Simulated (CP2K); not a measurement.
**BLYP-D4/QZV2P-GTH (core potential, ngrids 4) run of CH3F (fluoromethane)**

What is the energy change on altering one bond length of CH3F (fluoromethane) at BLYP-D4/QZV2P-GTH (core potential, ngrids 4)? 

The calculation is run with CP2K 2026.2.

4 further runs of the same task are left out: 2 that didn't finish, 2 set aside as unsound or not needed.

### Step 1. Starting point

CH3F has 5 atoms, charge 0, and is taken as a singlet. As SMILES, `CF`. The coordinates come from a PBE0-D4/def2-TZVP relaxation.

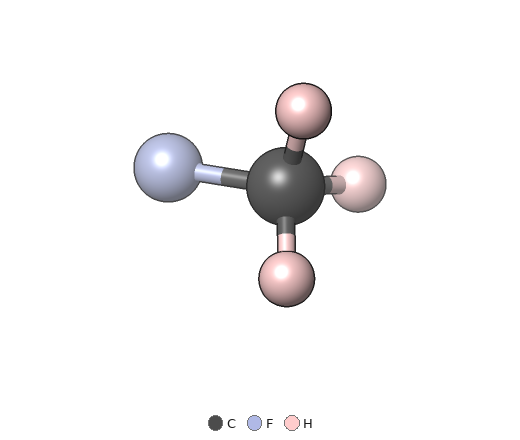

The structure, seen from a chosen angle (carbon dark grey, fluorine light blue, hydrogen pink).

### Step 2. The charge distribution at BLYP-D4/QZV2P-GTH (core potential, ngrids 4)

The input, gas.inp:

```
&GLOBAL
   PROJECT gas
   RUN_TYPE ENERGY_FORCE
   PRINT_LEVEL MEDIUM
&END GLOBAL

&FORCE_EVAL
   METHOD QUICKSTEP
   &DFT
      BASIS_SET_FILE_NAME GTH_BASIS_SETS
      POTENTIAL_FILE_NAME GTH_POTENTIALS
      CHARGE 0
      MULTIPLICITY 1
      &QS
         METHOD GPW
         EPS_DEFAULT 1.0E-10
      &END QS
      ! real-space grids
      &MGRID
         CUTOFF 400
         REL_CUTOFF 40
         NGRIDS 4
      &END MGRID
      &POISSON
         PERIODIC NONE
         POISSON_SOLVER MULTIPOLE
      &END POISSON
      ! self-consistent field
      &SCF
         SCF_GUESS ATOMIC
         EPS_SCF 1.0E-07
         MAX_SCF 150
         ADDED_MOS 10
         &DIAGONALIZATION
            ALGORITHM STANDARD
         &END DIAGONALIZATION
         &MIXING
            METHOD BROYDEN_MIXING
            ALPHA 0.3
            NBUFFER 8
         &END MIXING
      &END SCF
      ! functional
      &XC
         &XC_FUNCTIONAL BLYP
         &END XC_FUNCTIONAL
         &VDW_POTENTIAL
            POTENTIAL_TYPE PAIR_POTENTIAL
            &PAIR_POTENTIAL
               TYPE DFTD4
               REFERENCE_FUNCTIONAL BLYP
            &END PAIR_POTENTIAL
         &END VDW_POTENTIAL
      &END XC
      &LOCALIZE
         METHOD CRAZY
         OPERATOR BERRY
         EPS_LOCALIZATION 1.0E-5
         &PRINT
            &WANNIER_CENTERS
               IONS+CENTERS T
               FILENAME =centres.xyz
            &END WANNIER_CENTERS
            &WANNIER_SPREADS
               FILENAME =spreads.txt
            &END WANNIER_SPREADS
         &END PRINT
      &END LOCALIZE
      ! extra output
      &PRINT
         &MOMENTS
            PERIODIC F
            REFERENCE COM
            MAX_MOMENT 2
         &END MOMENTS
         &MO ON
            ENERGIES T
            OCCUPATION_NUMBERS T
            NDIGITS 6
            &EACH
               QS_SCF 0
            &END EACH
            ADD_LAST NUMERIC
         &END MO
         &LOWDIN ON
         &END LOWDIN
         &HIRSHFELD OFF
         &END HIRSHFELD
         &E_DENSITY_CUBE
            STRIDE 2 2 2
         &END E_DENSITY_CUBE
         &ELF_CUBE
            STRIDE 2 2 2
         &END ELF_CUBE
         &V_HARTREE_CUBE
            STRIDE 2 2 2
         &END V_HARTREE_CUBE
      &END PRINT
   &END DFT
   &SUBSYS
      ! box in angstrom
      &CELL
         ABC [angstrom] 9 8.5 8.8
         PERIODIC NONE
      &END CELL
      &COORD
         C      4.361600     4.240150     4.298450
         F      5.506400     3.496750     4.122050
         H      3.493600     3.580350     4.232650
         H      4.307500     5.003250     3.518650
         H      4.392500     4.715750     5.281350
      &END COORD
      &KIND C
         BASIS_SET QZV2P-GTH-q4
         POTENTIAL GTH-PADE-q4
      &END KIND
      &KIND F
         BASIS_SET QZV2P-GTH-q7
         POTENTIAL GTH-PADE-q7
      &END KIND
      &KIND H
         BASIS_SET QZV2P-GTH-q1
         POTENTIAL GTH-PADE-q1
      &END KIND
   &END SUBSYS
   &PRINT
      &FORCES ON
      &END FORCES
   &END PRINT
&END FORCE_EVAL
```

On the command line:

```bash
OMP_NUM_THREADS=1 cp2k.psmp gas.inp > gas.out
```

Output:

```text
CP2K| version string:                                       CP2K version 2026.2
 CP2K| Input file name                                                   gas.inp

 GLOBAL| Basis set file name                                      GTH_BASIS_SETS
 GLOBAL| Potential file name                                      GTH_POTENTIALS
 GLOBAL| Coordinate file name                                      __STD_INPUT__
 GLOBAL| Method name                                                        CP2K
 GLOBAL| Project name                                                        gas
 GLOBAL| Run type                                                   ENERGY_FORCE
 GLOBAL| FFT library                                                       FFTW3
 GLOBAL| Diagonalization library                                       ScaLAPACK
 GLOBAL| Global print level                                               MEDIUM
 GLOBAL| Total number of message passing processes                             1
 GLOBAL| Number of threads for this process                                    1
 GLOBAL| CPU model name                          AMD EPYC 9R45 96-Core Processor

 CELL| Volume [angstrom^3]:                                           673.200000
 CELL| Vector a [angstrom]:       9.000     0.000     0.000   |a| =     9.000000
 CELL| Vector b [angstrom]:       0.000     8.500     0.000   |b| =     8.500000
 CELL| Vector c [angstrom]:       0.000     0.000     8.800   |c| =     8.800000
 CELL| Angle (b,c), alpha [degree]:                                    90.000000
 CELL| Angle (a,c), beta  [degree]:                                    90.000000
 CELL| Angle (a,b), gamma [degree]:                                    90.000000
 CELL| Numerically orthorhombic:                                             YES
 CELL| Periodicity                                                          NONE

 GENERATE|  Preliminary Number of Bonds generated:                             0
 GENERATE|  Achieved consistency in connectivity generation.

 PW_GRID| Information for grid number                                          1
 PW_GRID| Cutoff [a.u.]                                                     39.3
 PW_GRID| spherical cutoff:                                                   NO
 PW_GRID|   Bounds   1              0      49                Points:          50
 PW_GRID|   Bounds   2              0      49                Points:          50
 PW_GRID|   Bounds   3              0      49                Points:          50
 PW_GRID| Volume element (a.u.^3)  0.3634E-01     Volume (a.u.^3)      4542.9788
 PW_GRID| Grid span                                                    HALFSPACE

 DFT| Spin restricted Kohn-Sham (RKS) calculation                            RKS
 DFT| Multiplicity                                                             1
 DFT| Number of spin states                                                    1
 DFT| Charge                                                                   0
 DFT| Self-interaction correction (SIC)                                       NO
 DFT| Cutoffs: density                                              1.000000E-10
 DFT|          gradient                                             1.000000E-10
 DFT|          tau                                                  1.000000E-10
 DFT|          cutoff_smoothing_range                               0.000000E+00
 DFT| XC density smoothing                                                  NONE
 DFT| XC derivatives                                                          PW

 FUNCTIONAL| BECKE88:
 FUNCTIONAL| LYP:

 vdW POTENTIAL|                                                   Pair Potential
 vdW POTENTIAL|          DFT-D4(Version 4.0)
 vdW POTENTIAL|          see
 vdW POTENTIAL|          E. Caldeweyher et al, PCCP 22: 8499 (2020)
 vdW POTENTIAL|          E. Caldeweyher et al, JCP 150: 154122 (2019)
 vdW POTENTIAL|          E. Caldeweyher et al, JCP 147: 034112 (2017)

 QS| Method:                                                                 GPW
 QS| Density plane wave grid type                        NON-SPHERICAL FULLSPACE
 QS| Number of grid levels:                                                    4
 QS| Density cutoff [a.u.]:                                                200.0
 QS| Multi grid cutoff [a.u.]: 1) grid level                               200.0
 QS|                           2) grid level                                66.7
 QS|                           3) grid level                                22.2
 QS|                           4) grid level                                 7.4
 QS| Grid level progression factor:                                          3.0
 QS| Relative density cutoff [a.u.]:                                        20.0
 QS| Interaction thresholds: eps_pgf_orb:                                1.0E-05
 QS|                         eps_filter_matrix:                          0.0E+00
 QS|                         eps_core_charge:                            1.0E-12
 QS|                         eps_rho_gspace:                             1.0E-10
 QS|                         eps_rho_rspace:                             1.0E-10
 QS|                         eps_gvg_rspace:                             1.0E-05
 QS|                         eps_ppl:                                    1.0E-02
 QS|                         eps_ppnl:                                   1.0E-07

 ATOMIC KIND INFORMATION

  1. Atomic kind: C                                     Number of atoms:       1

     Orbital Basis Set                                              QZV2P-GTH-q4

[... 135 lines left out ...]
  Step     Update method      Time    Convergence         Total energy    Change
[... 3 lines left out ...]
  Decoupling Energy:                                               0.0000093132
[... 3 lines left out ...]
  Decoupling Energy:                                               0.0001052352
[... 3 lines left out ...]
  Decoupling Energy:                                               0.0001550324
[... 3 lines left out ...]
  Decoupling Energy:                                               0.0002027451
[... 3 lines left out ...]
  Decoupling Energy:                                               0.0002119755
[... 3 lines left out ...]
  Decoupling Energy:                                               0.0002118583
[... 3 lines left out ...]
  Decoupling Energy:                                               0.0002118117
[... 3 lines left out ...]
  Decoupling Energy:                                               0.0002118284
[... 3 lines left out ...]
  Decoupling Energy:                                               0.0002118294
[... 3 lines left out ...]
  Decoupling Energy:                                               0.0002118435
[... 3 lines left out ...]
  Decoupling Energy:                                               0.0002118456
[... 3 lines left out ...]
  Decoupling Energy:                                               0.0002118444
[... 3 lines left out ...]
  Decoupling Energy:                                               0.0002118446
[... 3 lines left out ...]
  Decoupling Energy:                                               0.0002118443
[... 3 lines left out ...]
  Decoupling Energy:                                               0.0002118439
[... 3 lines left out ...]
  Decoupling Energy:                                               0.0002118468
[... 3 lines left out ...]
  Decoupling Energy:                                               0.0002118463
[... 3 lines left out ...]
  Decoupling Energy:                                               0.0002118457
[... 3 lines left out ...]
  Decoupling Energy:                                               0.0002118458
[... 3 lines left out ...]
  Decoupling Energy:                                               0.0002118459
[... 3 lines left out ...]
  Decoupling Energy:                                               0.0002118459
[... 3 lines left out ...]
  Decoupling Energy:                                               0.0002118459
[... 3 lines left out ...]
  Decoupling Energy:                                               0.0002118459
[... 3 lines left out ...]
  Decoupling Energy:                                               0.0002118459
[... 11 lines left out ...]
  Core Hamiltonian energy:                                     23.82780511957413
[... 1 line left out ...]
  Exchange-correlation energy:                                 -7.48083796700166
[... 2 lines left out ...]
  Total energy:                                               -31.78896858397236
[... 13 lines left out ...]
 The electron density is written in Cube    file format to the file:

 gas-ELECTRON_DENSITY-1_0.cube

 !-----------------------------------------------------------------------------!
                     Mulliken Population Analysis

 #  Atom  Element  Kind  Atomic population                           Net charge
       1     C        1          4.179987                             -0.179987
       2     F        2          7.310534                             -0.310534
       3     H        3          0.836253                              0.163747
       4     H        3          0.836813                              0.163187
       5     H        3          0.836413                              0.163587
 # Total charge                             14.000000                  0.000000

 !-----------------------------------------------------------------------------!

 LOWDIN POPULATION ANALYSIS

 #  Atom  Element  Kind  Atomic population                           Net charge
       1     C        1          3.956708                              0.043292
       2     F        2          7.113384                             -0.113384
       3     H        3          0.976548                              0.023452
       4     H        3          0.976658                              0.023342
       5     H        3          0.976701                              0.023299
 # Total charge                             14.000000                 -0.000000

 ELECTRIC/MAGNETIC MOMENTS
  Reference Point [Bohr]              9.40001605      7.26089927      7.94449092
  Charges
    Electronic=    -14.00000000    Core=    14.00000000    Total=     0.00000000
  Dipoles are based on the traditional operator.
  Dipole moment [Debye]
    X= -0.1515916E+01 Y=  0.9855595E+00 Z=  0.2323864E+00  Total=      1.8230006
  Quadrupole moment [Debye*Angstrom]
                XX= -0.12148667E+02         XY=  0.18437394E+00         XZ=  0.42006012E-01
                YY= -0.11990473E+02         YZ= -0.27170481E-01         ZZ= -0.11880041E+02

 LOCALIZE| The spread relative to a set of orbitals is computed
 LOCALIZE| Orbitals to be localized: All orbitals
 LOCALIZE| If fractional occupation, fully occupied MOs are those
           within occupation tolerance of       0.00000001
 LOCALIZE| Spread defined by the Berry phase operator
 LOCALIZE| Optimal unitary transformation generated by Crazy angle algorithm
 LOCALIZE| maximum angle:       0.20000000
 LOCALIZE| scaling:       1.00000000
 LOCALIZE| use diag:F

 LOCALIZATION| Spin    1 The first      7 occupied orbitals are localized,
               with energies from    -1.082426 to    -0.294993 [a.u.].

 LOCALIZATION| Computing localization properties for OCCUPIED ORBITALS. Spin:  1
    Spread Functional     sum_in -w_i ln(|z_in|^2)    sum_in w_i(1-|z_in|^2)
                          sum_in w_i(1-|z_in|^2)/n
    Initial Spread (Berry) :                31.4226116092       27.6646565869
                                             3.9520937981
 CRAZY|   Iter            value        gradient   Max. eval       limit
 CRAZY|      1 554.039213437504      0.2951E+03  0.9258E+00  0.2000E+00
 CRAZY|      2 498.461939722396      0.9083E+02  0.8470E+00  0.2000E+00
 CRAZY|      3 488.616876945246      0.2191E+02  0.5369E+00  0.2000E+00
[... 413 lines of this table left out ...]
 CRAZY|    417 480.090530695685      0.9966E-05  0.3508E-06  0.2000E+00
    Localization  for spin   1 converged in    417 iterations
    Spread Functional     sum_in -w_i ln(|z_in|^2)    sum_in w_i(1-|z_in|^2)
                          sum_in w_i(1-|z_in|^2)/n
    Total Spread (Berry) :                  12.7454746453       12.1608352064
                                             1.7372621723

               ----- ELF is computed on the real space grid -----

 ELF is written in Cube    file format to the file:

 gas-ELF_S1-1_0.cube
  Decoupling Energy:                                               0.0002118459

 ENERGY| Total FORCE_EVAL ( QS ) energy [hartree]            -31.788968586433963

 FORCES| Atomic forces [hartree/bohr]
 FORCES|   Atom     x               y               z               |f|
 FORCES|      1 -1.64487826E-02  1.06686127E-02  2.68855866E-03   1.97891408E-02
 FORCES|      2  1.79058067E-02 -2.66855022E-03 -2.28437877E-02   2.91475164E-02
 FORCES|      3  6.88317168E-04  7.59593648E-04  9.81040644E-05   1.02975116E-03
 FORCES|      4 -7.39094211E-05 -6.71191839E-04  8.47410402E-04   1.08354302E-03
 FORCES|      5 -1.80688346E-04 -3.60677157E-04 -9.70281317E-04   1.05080071E-03
 FORCES| Sum     1.89074350E-03  7.72778710E-03 -2.01799959E-02
 FORCES| Total atomic force                                       2.16916075E-02

 MEMORY| Estimated peak process memory [MiB]                                1139

 -------------------------------------------------------------------------------
 ----                             MULTIGRID INFO                            ----
 -------------------------------------------------------------------------------
 count for grid        1:          35772          cutoff [a.u.]          200.00
 count for grid        2:          20907          cutoff [a.u.]           66.67
 count for grid        3:          10903          cutoff [a.u.]           22.22
 count for grid        4:           3553          cutoff [a.u.]            7.41
 total gridlevel count  :          71135

 -------------------------------------------------------------------------------
 -                                                                             -
 -                                T I M I N G                                  -
 -                                                                             -
 -------------------------------------------------------------------------------
 SUBROUTINE                       CALLS  ASD         SELF TIME        TOTAL TIME
                                MAXIMUM       AVERAGE  MAXIMUM  AVERAGE  MAXIMUM
 CP2K                                 1  1.0    0.051    0.051   32.372   32.372
 qs_forces                            1  2.0    0.000    0.000   31.994   31.994
 qs_energies                          1  3.0    0.000    0.000   31.548   31.548
 scf_env_do_scf                       1  4.0    0.000    0.000   30.498   30.498
 scf_env_do_scf_inner_loop           48  5.0    0.005    0.005   30.498   30.498
 rebuild_ks_matrix                   49  6.9    0.000    0.000   21.115   21.115
 qs_ks_build_kohn_sham_matrix        49  7.9    0.007    0.007   21.115   21.115
 qs_ks_update_qs_env                 48  6.0    0.001    0.001   20.675   20.675
 fft_wrap_pw1pw2                    901 11.0    0.009    0.009   16.997   16.997
 fft_wrap_pw1pw2_200                595 12.3    0.245    0.245   16.512   16.512
 qs_vxc_create                       49  8.9    0.001    0.001   15.621   15.621
 xc_vxc_pw_create                    49  9.9    0.280    0.280   15.620   15.620
 xc_pw_derive                       294 11.9    0.002    0.002    9.695    9.695
 xc_rho_set_and_dset_create          49 10.9    0.961    0.961    7.870    7.870
 fft3d_s                            902 13.0    7.649    7.649    7.665    7.665
 -------------------------------------------------------------------------------

 -------------------------------------------------------------------------------
```

It also wrote spreads.txt:

```text
7
1_0
     1      2.32013602      2.19210542
     2      1.39393674      1.34733850
     3      1.41180940      1.36354914
     4      1.58321736      1.52139178
     5      2.31670003      2.19001066
     6      1.40289118      1.35509677
     7      2.31678391      2.19134295
 Total    12.7454746453   12.1608352064
```

It took 33 s on 1 thread of AMD EPYC 9R45 (Zen 5), shared host; peak memory 1.1 GiB.

Atomic charges (e):

| atom | Mulliken | Löwdin |
| --- | --- | --- |
| C1 | -0.180 | +0.043 |
| F2 | -0.311 | -0.113 |
| H3 | +0.164 | +0.023 |
| H4 | +0.163 | +0.023 |
| H5 | +0.164 | +0.023 |

[end of part 1 of 2]
